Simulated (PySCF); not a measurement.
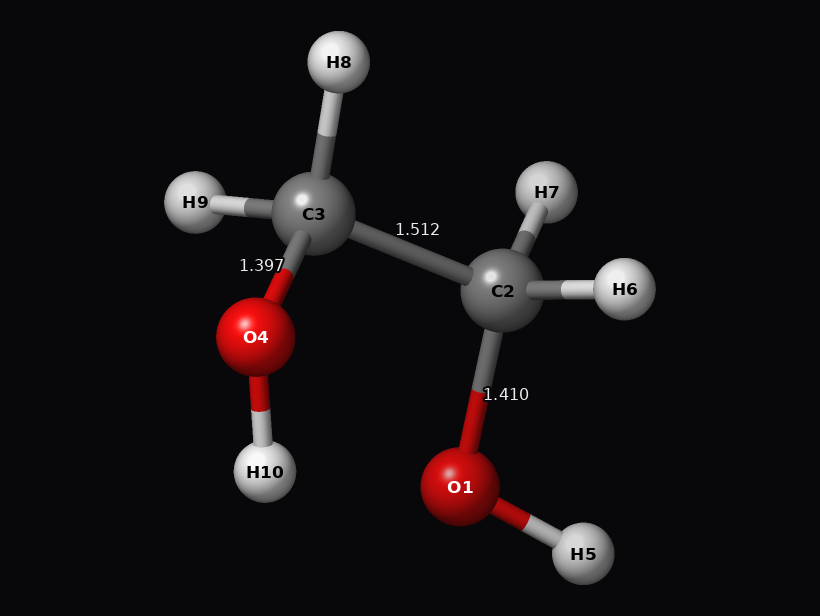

Bond lengths are marked in Å; every bond is drawn as one stick. The geometry was computed by an optimisation with PBE0-D3(BJ)/def2-SVP. No frequency run is at hand to confirm it as a minimum.

### Assign a bond order to each marked bond.

O1–C2 single; C2–C3 single; C3–O4 single.

### Give the structure as SMILES.

OCCO

The PBE0-D3(BJ)/def2-SVP geometry optimisation behind this (10 atoms in its input) took 16 s of wall time on one thread (processor not recorded).
